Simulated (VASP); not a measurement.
# Single-point calculation, with input and output: Si

- system: Si (4 atoms in the cell)
- method: DFT, plane waves, PAW, settings varied from a PBE run (VASP 6.6.1)

The structure was built on a prototype by a generator. The geometry comes from this level: r2SCAN (a point of a series of strains).

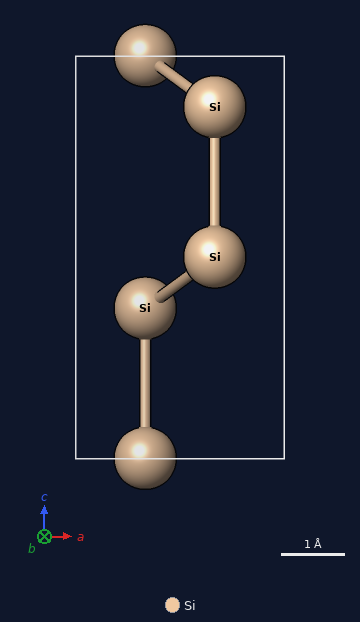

Figure 1. The input geometry (ball-and-stick view of the cell of the calculation, along the b axis). Near neighbours in the crystal (not all of them lie inside the picture): Si has 4 Si at 2.36 to 2.39 Å.

### Results in brief

```json
{"quantity": "outcome", "value": "converged"}
{"quantity": "space group (tolerance 0.01 Å)", "value": "P6₃/mmc (194)"}
{"quantity": "electrons treated", "value": "16"}
{"quantity": "free energy", "value": "−21.6544 eV"}
{"quantity": "Fermi energy", "value": "6.160 eV"}
{"quantity": "band gap", "value": "0.48 eV"}
{"quantity": "pressure", "value": "0.28 GPa"}
{"quantity": "largest force (length of the vector)", "value": "0.004 eV/Å"}
{"quantity": "hardware", "value": "1 CPU thread, shared host"}
{"quantity": "wall time", "value": "70 s"}
{"quantity": "peak memory", "value": "0.21 GiB"}
```

Settings chosen away from the usual ones: LREAL = Auto.

### INCAR
```
ENCUT = 520.000000
SIGMA = 0.020000
EDIFF = 1.00e-07
GGA = PE
PREC = Accurate
IBRION = -1
ISIF = 2
ISMEAR = -1
NBANDS = 16
NELM = 120
NSW = 0
LASPH = .TRUE.
LCHARG = .FALSE.
LWAVE = .FALSE.
LREAL = Auto
```

### KPOINTS
```
KPOINTS created by Atomic Simulation Environment
0
Gamma
12 12 4
0 0 0
```

### POSCAR
```
Si
 1.0000000000000000
     3.8321295590073570    0.0000000000000000    0.0000000000000000
    -1.9160647795036785    3.3187215486936292    0.0000000000000000
     0.0000000000000000    0.0000000000000000    6.4046290290999996
 Si
   4
Cartesian
 -0.0000000000000000  2.2124810324624189  0.0070885391266683
  1.9160647795036780  1.1062405162312094  3.2094030536766671
 -0.0000000000000000  2.2124810324624189  2.3946473467858316
  1.9160647795036780  1.1062405162312094  5.5969618613358296
```

Launch command:
```bash
mpirun -np 1 vasp_std
```

### OSZICAR
```
N       E                     dE             d eps       ncg     rms          rms(c)
DAV:   1     0.263365285335E+02    0.26337E+02   -0.59672E+03  1824   0.818E+02
DAV:   2    -0.201023964284E+02   -0.46439E+02   -0.42093E+02  2504   0.121E+02
DAV:   3    -0.219806716032E+02   -0.18783E+01   -0.18648E+01  2512   0.228E+01
DAV:   4    -0.220024364894E+02   -0.21765E-01   -0.21759E-01  2248   0.319E+00
DAV:   5    -0.220028296555E+02   -0.39317E-03   -0.39314E-03  2568   0.402E-01    0.675E+00
DAV:   6    -0.217625105450E+02    0.24032E+00   -0.97650E-02  2216   0.148E+00    0.411E+00
DAV:   7    -0.216515125745E+02    0.11100E+00   -0.20740E-01  2208   0.225E+00    0.240E-01
DAV:   8    -0.216538113551E+02   -0.22988E-02   -0.15128E-02  2200   0.627E-01    0.111E-01
DAV:   9    -0.216542550964E+02   -0.44374E-03   -0.60840E-04  2400   0.143E-01    0.843E-02
DAV:  10    -0.216543966782E+02   -0.14158E-03   -0.14782E-04  2152   0.607E-02    0.138E-02
DAV:  11    -0.216544017463E+02   -0.50681E-05   -0.83445E-06  2456   0.155E-02    0.105E-02
DAV:  12    -0.216544037907E+02   -0.20445E-05   -0.22175E-06  2096   0.818E-03    0.206E-03
DAV:  13    -0.216544037081E+02    0.82667E-07   -0.22929E-07  2424   0.245E-03
   1 F= -.21654404E+02 E0= -.21654404E+02  d E =-.289224E-07
```

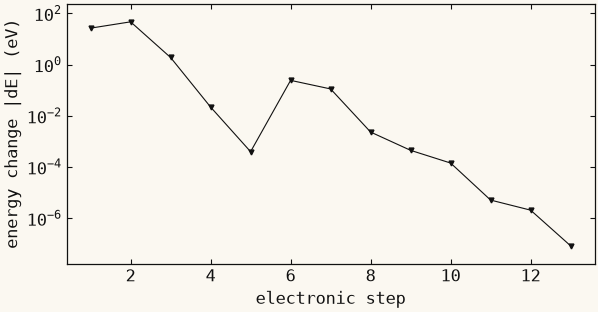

Figure 2. Convergence of the self-consistent field: energy change |dE| against the electronic step. It takes 13 electronic steps. The density is held fixed in the first few steps, and dE rises again when its update begins.

### Parts of OUTCAR
```
k-points           NKPTS =     57   k-points in BZ     NKDIM =     57   number of bands    NBANDS=     16

   NELECT =      16.0000    total number of electrons

   dimension x,y,z NGX =    30 NGY =   30 NGZ =   48
   dimension x,y,z NGXF=    60 NGYF=   60 NGZF=   96

  energy-cutoff  :      520.00
  volume of cell :       81.45
      direct lattice vectors                 reciprocal lattice vectors
     3.832129559  0.000000000  0.000000000     0.260951511  0.150660425  0.000000000
    -1.916064780  3.318721549  0.000000000     0.000000000  0.301320851  0.000000000
     0.000000000  0.000000000  6.404629029     0.000000000  0.000000000  0.156137068

 k-points in reciprocal lattice and weights: KPOINTS created by Atomic Simulation Env
   0.00000000  0.00000000  0.00000000       0.002
   0.08333333  0.00000000  0.00000000       0.010
   0.16666667  0.00000000  0.00000000       0.010
   0.25000000 -0.00000000  0.00000000       0.010
   0.33333333 -0.00000000  0.00000000       0.010
   0.41666667  0.00000000  0.00000000       0.010
   0.50000000 -0.00000000  0.00000000       0.005
   0.08333333  0.08333333  0.00000000       0.010
   0.16666667  0.08333333  0.00000000       0.021
   0.25000000  0.08333333  0.00000000       0.021
   0.33333333  0.08333333  0.00000000       0.021
   0.41666667  0.08333333  0.00000000       0.021
   0.16666667  0.16666667  0.00000000       0.010
   0.25000000  0.16666667  0.00000000       0.021
   0.33333333  0.16666667  0.00000000       0.021
   0.41666667  0.16666667  0.00000000       0.010
   0.25000000  0.25000000  0.00000000       0.010
   0.33333333  0.25000000  0.00000000       0.021
   0.33333333  0.33333333  0.00000000       0.003
   0.00000000  0.00000000  0.25000000       0.003
   0.08333333  0.00000000  0.25000000       0.021
   0.16666667  0.00000000  0.25000000       0.021
   0.25000000 -0.00000000  0.25000000       0.021
   0.33333333 -0.00000000  0.25000000       0.021
   0.41666667  0.00000000  0.25000000       0.021
   0.50000000 -0.00000000  0.25000000       0.010
   0.08333333  0.08333333  0.25000000       0.021
   0.16666667  0.08333333  0.25000000       0.042
   0.25000000  0.08333333  0.25000000       0.042
   0.33333333  0.08333333  0.25000000       0.042
   0.41666667  0.08333333  0.25000000       0.042
   0.16666667  0.16666667  0.25000000       0.021
   0.25000000  0.16666667  0.25000000       0.042
   0.33333333  0.16666667  0.25000000       0.042
   0.41666667  0.16666667  0.25000000       0.021
   0.25000000  0.25000000  0.25000000       0.021
   0.33333333  0.25000000  0.25000000       0.042
   0.33333333  0.33333333  0.25000000       0.007
   0.00000000  0.00000000  0.50000000       0.002
   0.08333333  0.00000000  0.50000000       0.010
   0.16666667  0.00000000  0.50000000       0.010
   0.25000000 -0.00000000  0.50000000       0.010
   0.33333333 -0.00000000  0.50000000       0.010
   0.41666667  0.00000000  0.50000000       0.010
   0.50000000 -0.00000000  0.50000000       0.005
   0.08333333  0.08333333  0.50000000       0.010
   0.16666667  0.08333333  0.50000000       0.021
   0.25000000  0.08333333  0.50000000       0.021
   0.33333333  0.08333333  0.50000000       0.021
   0.41666667  0.08333333  0.50000000       0.021
   0.16666667  0.16666667  0.50000000       0.010
   0.25000000  0.16666667  0.50000000       0.021
   0.33333333  0.16666667  0.50000000       0.021
   0.41666667  0.16666667  0.50000000       0.010
   0.25000000  0.25000000  0.50000000       0.010
   0.33333333  0.25000000  0.50000000       0.021
   0.33333333  0.33333333  0.50000000       0.003

 E-fermi :   6.1603

 k-point     1 :       0.0000    0.0000    0.0000
  band No.  band energies     occupation
      1      -6.1999      2.00000
      2      -4.0044      2.00000
      3      -1.2610      2.00000
      4       4.4717      2.00000
      5       4.4717      2.00000
      6       5.5001      2.00000
      7       5.9255      1.99998
      8       5.9255      1.99998
      9       7.0386      0.00000
     10       7.9710      0.00000
     11       7.9710      0.00000
     12       8.0517      0.00000
     13       9.3619      0.00000
     14      10.0746      0.00000
     15      10.0746      0.00000
     16      11.8897      0.00000

 k-point     2 :       0.0833    0.0000    0.0000
  band No.  band energies     occupation
      1      -6.1191      2.00000
      2      -3.9218      2.00000
      3      -1.2176      2.00000
      4       3.7859      2.00000
      5       4.3020      2.00000
      6       5.2949      2.00000
      7       5.3916      2.00000
      8       5.7728      2.00000
      9       7.4565      0.00000
     10       8.1298      0.00000
     11       8.1366      0.00000
     12       8.2219      0.00000
     13       9.6511      0.00000
     14      10.2914      0.00000
     15      10.3855      0.00000
     16      11.3727      0.00000

 k-point     3 :       0.1667    0.0000    0.0000
  band No.  band energies     occupation
      1      -5.8787      2.00000
      2      -3.6758      2.00000
      3      -1.1144      2.00000
      4       2.6027      2.00000
      5       3.9256      2.00000
      6       4.0613      2.00000
      7       5.0596      2.00000
      8       5.4257      2.00000
      9       7.3079      0.00000
     10       8.3588      0.00000
     11       8.7532      0.00000
     12       9.2440      0.00000
     13       9.3456      0.00000
     14      10.6020      0.00000
     15      11.2036      0.00000
     16      11.5830      0.00000

 k-point     4 :       0.2500   -0.0000    0.0000
  band No.  band energies     occupation
      1      -5.4865      2.00000
      2      -3.2727      2.00000
      3      -1.0741      2.00000
      4       1.5689      2.00000
      5       2.7478      2.00000
      6       3.5291      2.00000
      7       4.5223      2.00000
      8       5.0516      2.00000
      9       7.0023      0.00000
     10       8.7234      0.00000
     11       8.9223      0.00000
     12       9.1184      0.00000
     13       9.4690      0.00000
     14      11.1320      0.00000
     15      12.0349      0.00000
     16      12.3471      0.00000

 k-point     5 :       0.3333   -0.0000    0.0000
  band No.  band energies     occupation
      1      -4.9625      2.00000
      2      -2.7298      2.00000
      3      -1.3806      2.00000
      4       1.0769      2.00000
      5       1.5121      2.00000
      6       3.2090      2.00000
      7       3.8709      2.00000
      8       4.7459      2.00000
      9       6.7080      0.00000
     10       8.5429      0.00000
     11       9.0981      0.00000
     12       9.1579      0.00000
     13       9.2397      0.00000
     14      12.0979      0.00000
     15      12.9336      0.00000
     16      13.0999      0.00000

 [... the levels of 51 k-points are left out ...]

 k-point    57 :       0.3333    0.3333    0.5000
  band No.  band energies     occupation
      1      -2.7795      2.00000
      2      -2.7795      2.00000
      3      -1.4571      2.00000
      4      -1.4571      2.00000
      5       1.4880      2.00000
      6       1.4880      2.00000
      7       3.8879      2.00000
      8       3.8879      2.00000
      9       7.4095      0.00000
     10       7.4095      0.00000
     11       9.4554      0.00000
     12       9.4554      0.00000
     13      11.9932      0.00000
     14      11.9932      0.00000
     15      12.2456      0.00000
     16      12.2456      0.00000

  Total        0.4693422      0.4693422     -0.5158893      0.0000000      0.0000000      0.0000000
  in kB        9.2319872      9.2319872    -10.1475707      0.0000000      0.0000000      0.0000000
  external PRESSURE =       2.7721346 kB  Pullay stress =       0.0000000 kB

 POSITION                                       TOTAL-FORCE (eV/Angst)
 -----------------------------------------------------------------------------------
      0.00000      2.21248      0.00709         0.000000     -0.000000      0.004041
      1.91606      1.10624      3.20940         0.000000      0.000000      0.004041
      0.00000      2.21248      2.39465        -0.000000      0.000000     -0.004041
      1.91606      1.10624      5.59696         0.000000      0.000000     -0.004041
 -----------------------------------------------------------------------------------
    total drift:                                0.000000     -0.000000      0.000000

  FREE ENERGIE OF THE ION-ELECTRON SYSTEM (eV)
  ---------------------------------------------------
  free  energy   TOTEN  =       -21.6544037081 eV

  energy  without entropy=      -21.6544036791  energy(sigma->0) =      -21.65440369
```

Hardware used: one MPI rank of Intel Xeon Platinum 8488C. The machine was shared with other jobs.
